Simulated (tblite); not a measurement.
Run report: C7H16N2Si, geometry relaxation (part 2 of 4)

C7H16N2Si; GFN2-xTB geometry optimisation, gas phase (tblite 0.8.0). 

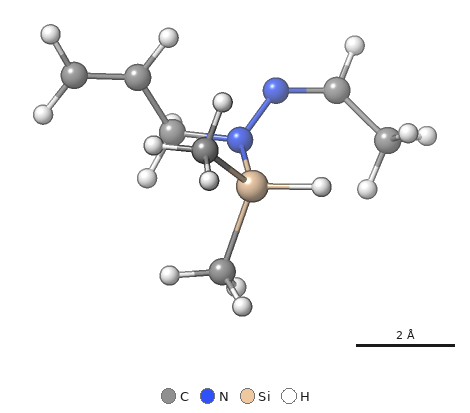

*The geometry at step 82 of the log (ball-and-stick view, seen at a tilt).*

## Trajectory as extended XYZ, continued
```
26
Properties=species:S:1:pos:R:3:forces:R:3 step=41 energy=-834.21168
C     3.4363   -0.7589    0.4800    0.0010   0.0180   0.0230
C     2.1908   -1.1521    0.2906    0.0250   0.0200   0.0150
C     1.2802   -0.6631   -0.7965    0.0370   0.0570   0.0750
N    -0.0967   -0.4765   -0.3481    0.0290   0.0220   0.0740
N    -0.5530   -1.6585    0.2266    0.0990  -0.0310   0.0200
C    -1.7391   -2.0531    0.0617    0.0680  -0.0110  -0.0280
C    -2.8295   -1.4779   -0.7748   -0.0700  -0.0070  -0.0340
Si   -0.6535    1.0656    0.2567    0.0630   0.0970  -0.0150
C     0.0876    1.7321    1.8946    0.0310  -0.0510  -0.0100
C    -0.3184    2.3387   -1.1178    0.0130   0.0300  -0.0280
H     3.9284   -0.0388   -0.1558   -0.0920   0.0110  -0.0140
H     4.0355   -1.1490    1.2870   -0.0160  -0.0220  -0.0310
H     1.7333   -1.8871    0.9383    0.0000   0.0290   0.0060
H     1.2679   -1.4035   -1.6132   -0.0270   0.0270   0.0990
H     1.6388    0.2827   -1.2022   -0.0050   0.0210  -0.0200
H    -1.9631   -2.9850    0.5682    0.0000  -0.0180   0.0120
H    -3.2613   -2.2906   -1.3532   -0.0960  -0.0270  -0.0880
H    -2.4445   -0.7136   -1.4434    0.0430   0.0180  -0.0120
H    -3.6181   -1.0468   -0.1656   -0.0640   0.0380   0.0880
H    -2.0949    0.8922    0.4518   -0.0380  -0.0220   0.0510
H    -0.3510    2.6857    2.1840   -0.0130  -0.0630  -0.1290
H    -0.0768    1.0490    2.7237   -0.0130  -0.0690  -0.0450
H     1.1621    1.8843    1.8176   -0.0010  -0.0260  -0.0410
H    -0.1808    1.8865   -2.0945    0.0030  -0.0470   0.0070
H     0.5591    2.9412   -0.9037    0.0030  -0.0170  -0.0010
H    -1.1602    3.0190   -1.1986    0.0190   0.0220   0.0260
26
Properties=species:S:1:pos:R:3:forces:R:3 step=49 energy=-834.24800
C     3.4242   -0.7264    0.5713    0.0280   0.0400  -0.0050
C     2.1537   -1.0270    0.3883    0.0300  -0.0530   0.0270
C     1.3179   -0.6122   -0.7834    0.0150  -0.0430   0.0300
N    -0.0927   -0.4812   -0.4385   -0.0090   0.0090  -0.0350
N    -0.5368   -1.6797    0.0876    0.0260  -0.0180  -0.0120
C    -1.7290   -2.0809   -0.0136    0.0570   0.0030   0.0220
C    -2.9029   -1.4870   -0.7247    0.0160  -0.0180   0.0040
Si   -0.6605    1.0441    0.1867   -0.0050   0.1050   0.0280
C     0.1546    1.6289    1.8084    0.0250   0.0000   0.0020
C    -0.3356    2.3740   -1.1324    0.0130   0.0220  -0.0230
H     3.9721   -0.1216   -0.1347    0.0150  -0.0010   0.0380
H     3.9705   -1.0821    1.4307   -0.0060   0.0530  -0.0670
H     1.6195   -1.6472    1.0940   -0.0050   0.0030   0.0110
H     1.3915   -1.3861   -1.5598    0.0140  -0.0260   0.0050
H     1.6665    0.3274   -1.2152   -0.0280  -0.0010   0.0520
H    -1.8880   -3.0290    0.4884   -0.0870  -0.0570  -0.0870
H    -3.3752   -2.2632   -1.3257    0.0020  -0.0290   0.0020
H    -2.5796   -0.6763   -1.3727   -0.0330   0.0140   0.0060
H    -3.6486   -1.1184   -0.0220    0.0280   0.0410   0.0160
H    -2.0826    0.8222    0.4453   -0.0590   0.0760   0.0160
H    -0.2362    2.6023    2.0962    0.0420  -0.0610   0.0400
H    -0.0365    0.9350    2.6225   -0.0140   0.0280   0.0030
H     1.2347    1.7214    1.7135   -0.0380  -0.0060  -0.0300
H    -0.3100    1.9640   -2.1362   -0.0220   0.0060  -0.0340
H     0.6028    2.8929   -0.9590    0.0200  -0.0560   0.0010
H    -1.1149    3.1286   -1.1019   -0.0230  -0.0340  -0.0100
26
Properties=species:S:1:pos:R:3:forces:R:3 step=57 energy=-834.26723
C     3.4199   -0.6955    0.6177    0.0070  -0.0010   0.0010
C     2.1424   -0.9737    0.4462    0.0410   0.0780   0.0410
C     1.3323   -0.5963   -0.7568    0.0140  -0.0320   0.0130
N    -0.0943   -0.4857   -0.4679    0.0200   0.0110   0.0210
N    -0.5331   -1.6995    0.0105    0.0100  -0.0280  -0.0530
C    -1.7246   -2.1026   -0.0776    0.0120  -0.0180   0.0580
C    -2.9374   -1.4896   -0.6975   -0.0010   0.0060  -0.0210
Si   -0.6763    1.0416    0.1513    0.0230   0.0880   0.0450
C     0.1911    1.5677    1.7669    0.0050   0.0360  -0.0010
C    -0.3486    2.3847   -1.1583    0.0170  -0.0500   0.0260
H     3.9935   -0.1533   -0.1136    0.0070   0.0650  -0.0880
H     3.9628   -1.0103    1.4909   -0.0090  -0.0250   0.0690
H     1.5845   -1.5260    1.1867   -0.0090  -0.0520   0.0260
H     1.4544   -1.3864   -1.5094   -0.0270   0.0160  -0.0360
H     1.6781    0.3441   -1.1894   -0.0220  -0.0270   0.0120
H    -1.8756   -3.0801    0.3651    0.0150  -0.0790  -0.0200
H    -3.4346   -2.2581   -1.2870   -0.0740   0.0100  -0.0050
H    -2.6726   -0.6573   -1.3418    0.0340   0.0510  -0.0230
H    -3.6318   -1.1442    0.0663   -0.0260   0.0150   0.0090
H    -2.0996    0.8836    0.4595   -0.0090  -0.0130  -0.0600
H    -0.1535    2.5500    2.0812    0.0320  -0.0470   0.0410
H    -0.0156    0.8671    2.5734    0.0350   0.0560  -0.0370
H     1.2717    1.6219    1.6457   -0.0600  -0.0280   0.0110
H    -0.3943    2.0096   -2.1767   -0.0270   0.0040   0.0380
H     0.6297    2.8379   -1.0129   -0.0710  -0.0110  -0.0310
H    -1.0896    3.1731   -1.0590    0.0630  -0.0230  -0.0350
26
Properties=species:S:1:pos:R:3:forces:R:3 step=65 energy=-834.28440
C     3.4288   -0.6527    0.6407   -0.0440  -0.0390  -0.0100
C     2.1501   -0.9421    0.4973   -0.0140   0.0030  -0.0250
C     1.3274   -0.5895   -0.7044    0.0050   0.0200  -0.0420
N    -0.1009   -0.4910   -0.4249    0.0000   0.0060   0.0010
N    -0.5402   -1.7304   -0.0426   -0.0130  -0.0220   0.0250
C    -1.7305   -2.1385   -0.1327   -0.0130  -0.0100  -0.0120
C    -2.9553   -1.4809   -0.6804   -0.0410   0.0130  -0.0190
Si   -0.6929    1.0529    0.1514    0.0130   0.0420  -0.0420
C     0.2092    1.5483    1.7545    0.0040  -0.0250   0.0100
C    -0.3500    2.3709   -1.1827    0.0090  -0.0280   0.0340
H     3.9690   -0.1152   -0.1210    0.0620   0.0380   0.0240
H     3.9860   -0.9626    1.5082    0.0260   0.0490  -0.0110
H     1.6088   -1.4972    1.2469   -0.0200  -0.0470   0.0600
H     1.4530   -1.3798   -1.4549    0.0200  -0.0250  -0.0150
H     1.6610    0.3484   -1.1466    0.0180   0.0460  -0.0130
H    -1.8601   -3.1563    0.2185    0.0180  -0.0210  -0.0090
H    -3.5162   -2.2159   -1.2548   -0.0090  -0.0050  -0.0400
H    -2.6857   -0.6449   -1.3202   -0.0060   0.0220  -0.0210
H    -3.6063   -1.1237    0.1143   -0.0010   0.0540   0.0750
H    -2.1247    0.9343    0.4304   -0.0020  -0.0340  -0.0130
H    -0.0875    2.5282    2.1175    0.0130  -0.0300  -0.0320
H     0.0062    0.8273    2.5411   -0.0010   0.0190   0.0480
H     1.2853    1.5562    1.6001    0.0060   0.0460   0.0250
H    -0.4541    1.9878   -2.1945    0.0020   0.0150   0.0590
H     0.6461    2.7945   -1.0815   -0.0090  -0.0680  -0.0290
H    -1.0474    3.1945   -1.0663   -0.0240  -0.0190  -0.0280
26
Properties=species:S:1:pos:R:3:forces:R:3 step=74 energy=-834.29284
C     3.4345   -0.6296    0.6454   -0.0400   0.0300   0.0330
C     2.1598   -0.9409    0.5079   -0.0040  -0.0040  -0.0360
C     1.3255   -0.5917   -0.6882    0.0300   0.0070  -0.0490
N    -0.1029   -0.4997   -0.4050    0.0310  -0.0170  -0.0200
N    -0.5506   -1.7468   -0.0721    0.0460  -0.0460   0.0230
C    -1.7415   -2.1512   -0.1702   -0.0120   0.0000  -0.0280
C    -2.9700   -1.4626   -0.6750   -0.0040   0.0030  -0.0090
Si   -0.6948    1.0449    0.1657    0.0220   0.0380  -0.0350
C     0.2181    1.5376    1.7661   -0.0030   0.0260  -0.0220
C    -0.3547    2.3458   -1.1859    0.0490  -0.0330   0.0040
H     3.9680   -0.0735   -0.1076    0.0120   0.0290  -0.0180
H     4.0007   -0.9151    1.5150    0.0130  -0.0180   0.0050
H     1.6364   -1.5115    1.2603   -0.0200  -0.0190   0.0210
H     1.4537   -1.3727   -1.4476    0.0130  -0.0570   0.0130
H     1.6541    0.3488   -1.1288    0.0110   0.0610   0.0030
H    -1.8617   -3.1857    0.1375   -0.0220   0.0410  -0.0280
H    -3.5651   -2.1766   -1.2414   -0.0390  -0.0070   0.0350
H    -2.7020   -0.6308   -1.3227    0.0160   0.0210   0.0170
H    -3.5753   -1.0869    0.1490   -0.0220   0.0030  -0.0040
H    -2.1332    0.9400    0.4103    0.0090  -0.0290   0.0530
H    -0.0773    2.5250    2.1091   -0.0190  -0.0340   0.0330
H     0.0228    0.8271    2.5661   -0.0140   0.0630  -0.0150
H     1.2945    1.5563    1.6101   -0.0170  -0.0090  -0.0060
H    -0.4834    1.9440   -2.1870   -0.0300   0.0070   0.0220
H     0.6559    2.7406   -1.1201   -0.0230  -0.0140   0.0120
H    -1.0323    3.1877   -1.0776    0.0180  -0.0400  -0.0010
26
Properties=species:S:1:pos:R:3:forces:R:3 step=82 energy=-834.30743
C     3.4364   -0.5513    0.6876    0.0080  -0.0210   0.0000
C     2.1775   -0.9162    0.5380    0.0130   0.0050   0.0050
C     1.3474   -0.5963   -0.6690    0.0150  -0.0230   0.0210
N    -0.0858   -0.5314   -0.4015    0.0110  -0.0230  -0.0240
N    -0.5587   -1.7901   -0.1878    0.0110   0.0110  -0.0180
C    -1.7617   -2.1623   -0.2862   -0.0230   0.0060   0.0280
C    -3.0088   -1.4172   -0.6549    0.0030  -0.0030   0.0280
Si   -0.6787    1.0101    0.1794    0.0040   0.0250  -0.0420
C     0.2370    1.5247    1.7703   -0.0050   0.0120   0.0130
C    -0.3556    2.2792   -1.2058    0.0360   0.0030  -0.0110
H     3.9487    0.0263   -0.0646    0.0200   0.0300  -0.0010
H     4.0168   -0.8290    1.5509   -0.0160   0.0210   0.0130
H     1.6726   -1.5046    1.2892   -0.0310  -0.0390   0.0040
H     1.5092   -1.3848   -1.4138   -0.0290  -0.0050  -0.0120
H     1.6601    0.3539   -1.1051    0.0000  -0.0430  -0.0190
H    -1.8973   -3.2180   -0.0709    0.0460   0.0300  -0.0400
H    -3.6938   -2.0974   -1.1589    0.0200   0.0210   0.0070
H    -2.7789   -0.5813   -1.3133    0.0110  -0.0060   0.0250
H    -3.5087   -1.0342    0.2350   -0.0040   0.0100  -0.0180
H    -2.1090    0.9051    0.4571   -0.0100  -0.0070   0.0420
H    -0.0643    2.5145    2.0981   -0.0040   0.0260  -0.0050
H     0.0365    0.8376    2.5876   -0.0320  -0.0190  -0.0130
H     1.3141    1.5385    1.6270    0.0010   0.0140  -0.0380
H    -0.5811    1.8670   -2.1866    0.0140   0.0350   0.0380
H     0.6780    2.6179   -1.2173   -0.0470  -0.0340   0.0010
H    -0.9728    3.1619   -1.0710   -0.0120  -0.0250   0.0150
26
Properties=species:S:1:pos:R:3:forces:R:3 step=90 energy=-834.31363
C     3.4360   -0.5215    0.7080    0.0010   0.0070  -0.0040
C     2.1899   -0.9225    0.5426    0.0090   0.0120   0.0060
C     1.3597   -0.6140   -0.6673    0.0040   0.0030   0.0110
N    -0.0736   -0.5436   -0.3998   -0.0050  -0.0190   0.0220
N    -0.5600   -1.8007   -0.2393    0.0020   0.0100  -0.0190
C    -1.7684   -2.1593   -0.3241    0.0030   0.0080  -0.0170
C    -3.0190   -1.3921   -0.6334    0.0060   0.0050  -0.0170
Si   -0.6748    0.9940    0.1847   -0.0030   0.0020  -0.0290
C     0.2359    1.5311    1.7684    0.0060  -0.0130  -0.0090
C    -0.3591    2.2490   -1.2106   -0.0130   0.0100   0.0030
H     3.9375    0.0787   -0.0341    0.0130   0.0220  -0.0030
H     4.0166   -0.7812    1.5770   -0.0290  -0.0020   0.0030
H     1.6946   -1.5300    1.2852   -0.0270  -0.0390   0.0040
H     1.5154   -1.4062   -1.4081   -0.0150  -0.0450   0.0010
H     1.6742    0.3296   -1.1150    0.0110  -0.0040  -0.0040
H    -1.8913   -3.2271   -0.1808   -0.0280  -0.0030   0.0100
H    -3.7330   -2.0524   -1.1213    0.0080  -0.0200   0.0060
H    -2.7974   -0.5571   -1.2956    0.0240   0.0240   0.0080
H    -3.4875   -0.9986    0.2682    0.0290  -0.0270   0.0240
H    -2.0969    0.8864    0.5044    0.0020  -0.0030  -0.0100
H    -0.0700    2.5238    2.0848    0.0020  -0.0110  -0.0020
H     0.0297    0.8455    2.5856    0.0060   0.0180   0.0180
H     1.3123    1.5460    1.6245    0.0160   0.0130  -0.0030
H    -0.6168    1.8433   -2.1843   -0.0120   0.0090  -0.0060
H     0.6809    2.5599   -1.2490   -0.0130   0.0160   0.0130
H    -0.9560    3.1416   -1.0573    0.0030   0.0260  -0.0060
26
Properties=species:S:1:pos:R:3:forces:R:3 step=98 energy=-834.31884
C     3.4244   -0.4923    0.7365    0.0140   0.0020   0.0240
C     2.1924   -0.9273    0.5525    0.0170   0.0020   0.0010
C     1.3697   -0.6393   -0.6656    0.0100   0.0040  -0.0010
N    -0.0637   -0.5537   -0.4019   -0.0050  -0.0330   0.0100
N    -0.5590   -1.8108   -0.2892   -0.0100   0.0300  -0.0240
C    -1.7690   -2.1633   -0.3708   -0.0020   0.0060  -0.0180
C    -3.0214   -1.3765   -0.6155    0.0180  -0.0190   0.0180
Si   -0.6707    0.9864    0.1760    0.0140   0.0010  -0.0100
C     0.2477    1.5292    1.7537    0.0010   0.0100   0.0050
C    -0.3779    2.2528   -1.2181    0.0070  -0.0030   0.0110
H     3.9258    0.1263    0.0077   -0.0290  -0.0020   0.0280
H     3.9920   -0.7438    1.6166    0.0050   0.0080  -0.0090
H     1.7062   -1.5578    1.2828   -0.0130  -0.0080   0.0050
H     1.5158   -1.4565   -1.3802   -0.0080  -0.0410  -0.0200
H     1.7009    0.2845   -1.1401   -0.0140   0.0420  -0.0030
H    -1.8932   -3.2366   -0.2755   -0.0220   0.0070   0.0140
H    -3.7602   -2.0178   -1.0918    0.0080   0.0140  -0.0010
H    -2.8110   -0.5237   -1.2597   -0.0180  -0.0130   0.0160
H    -3.4439   -1.0074    0.3195    0.0000  -0.0170  -0.0230
H    -2.0841    0.8653    0.5303    0.0110   0.0190  -0.0320
H    -0.0644    2.5220    2.0626    0.0090   0.0210  -0.0050
H     0.0395    0.8539    2.5787    0.0190  -0.0110   0.0030
H     1.3246    1.5490    1.6147    0.0020   0.0020  -0.0150
H    -0.6664    1.8604   -2.1903    0.0140   0.0280   0.0380
H     0.6705    2.5363   -1.2713   -0.0410   0.0110  -0.0290
H    -0.9458    3.1635   -1.0484    0.0140  -0.0590   0.0170
26
Properties=species:S:1:pos:R:3:forces:R:3 step=106 energy=-834.32453
C     3.4060   -0.4425    0.7975   -0.0220   0.0040  -0.0120
C     2.1978   -0.9262    0.5776    0.0260   0.0120   0.0110
C     1.3916   -0.6749   -0.6606   -0.0230   0.0210   0.0070
N    -0.0452   -0.5818   -0.4107   -0.0330  -0.0150   0.0000
N    -0.5651   -1.8291   -0.3929   -0.0200   0.0120   0.0090
C    -1.7803   -2.1675   -0.4606    0.0230  -0.0030   0.0020
C    -3.0375   -1.3614   -0.5828    0.0090  -0.0200   0.0140
Si   -0.6470    0.9641    0.1646    0.0030   0.0040  -0.0160
C     0.2800    1.5202    1.7303    0.0150   0.0040  -0.0030
C    -0.3934    2.2443   -1.2224   -0.0140   0.0020  -0.0090
H     3.9009    0.1976    0.0848   -0.0090   0.0090  -0.0150
H     3.9613   -0.6695    1.6916   -0.0140  -0.0050   0.0110
H     1.7169   -1.5695    1.3012   -0.0110  -0.0180  -0.0160
H     1.5387   -1.5174   -1.3466    0.0060   0.0120   0.0110
H     1.7187    0.2373   -1.1623    0.0430   0.0000   0.0230
H    -1.9086   -3.2442   -0.4381   -0.0110  -0.0010  -0.0180
H    -3.8199   -1.9680   -1.0339    0.0290  -0.0030  -0.0080
H    -2.8632   -0.4790   -1.1962   -0.0250  -0.0090   0.0000
H    -3.3823   -1.0382    0.3987   -0.0330   0.0180   0.0050
H    -2.0599    0.8677    0.5241   -0.0030  -0.0110  -0.0010
H    -0.0288    2.5181    2.0273    0.0020  -0.0040  -0.0040
H     0.0775    0.8539    2.5638    0.0250   0.0020   0.0060
H     1.3549    1.5385    1.5807    0.0180   0.0030   0.0040
H    -0.7585    1.8827   -2.1791    0.0070  -0.0070  -0.0150
H     0.6535    2.5056   -1.3462   -0.0070   0.0070   0.0000
H    -0.9293    3.1615   -0.9968    0.0220  -0.0150   0.0160
26
Properties=species:S:1:pos:R:3:forces:R:3 step=114 energy=-834.32666
C     3.3924   -0.4238    0.8206   -0.0040  -0.0020   0.0050
C     2.1938   -0.9251    0.5901    0.0100  -0.0150   0.0010
C     1.3982   -0.6837   -0.6557   -0.0100  -0.0040  -0.0010
N    -0.0408   -0.5881   -0.4187   -0.0110  -0.0120   0.0120
N    -0.5686   -1.8310   -0.4269    0.0060   0.0230  -0.0170
C    -1.7847   -2.1661   -0.4869   -0.0030   0.0010  -0.0080
C    -3.0466   -1.3608   -0.5674    0.0110  -0.0150  -0.0070
Si   -0.6358    0.9587    0.1587    0.0030   0.0010  -0.0170
C     0.3015    1.5170    1.7177    0.0030   0.0080   0.0020
C    -0.3985    2.2434   -1.2269   -0.0220   0.0160   0.0000
H     3.8839    0.2251    0.1128   -0.0150   0.0020   0.0020
H     3.9416   -0.6461    1.7194    0.0040   0.0030   0.0110
H     1.7151   -1.5805    1.3041    0.0010  -0.0070   0.0030
H     1.5497   -1.5351   -1.3288    0.0030   0.0090  -0.0130
H     1.7396    0.2213   -1.1617   -0.0080   0.0010   0.0120
H    -1.9143   -3.2432   -0.5040    0.0050   0.0090   0.0100
H    -3.8322   -1.9638   -1.0163   -0.0040  -0.0110  -0.0040
H    -2.8913   -0.4678   -1.1701   -0.0080   0.0000  -0.0030
H    -3.3773   -1.0542    0.4246   -0.0110   0.0000   0.0020
H    -2.0475    0.8597    0.5223    0.0030  -0.0020   0.0140
H    -0.0127    2.5142    2.0109    0.0120   0.0050   0.0070
H     0.1040    0.8539    2.5550    0.0170  -0.0040   0.0030
H     1.3765    1.5391    1.5681   -0.0020   0.0080  -0.0150
H    -0.7908    1.8973   -2.1786    0.0010  -0.0110  -0.0010
H     0.6455    2.5020   -1.3763    0.0070  -0.0100   0.0120
H    -0.9217    3.1602   -0.9726    0.0130   0.0060  -0.0110
```

The GFN2-xTB geometry optimisation behind this (26 atoms in its input) took 2.3 s of wall time on one thread of Arm Neoverse V2, with a peak memory of 0.19 GiB. The host was shared with other jobs.
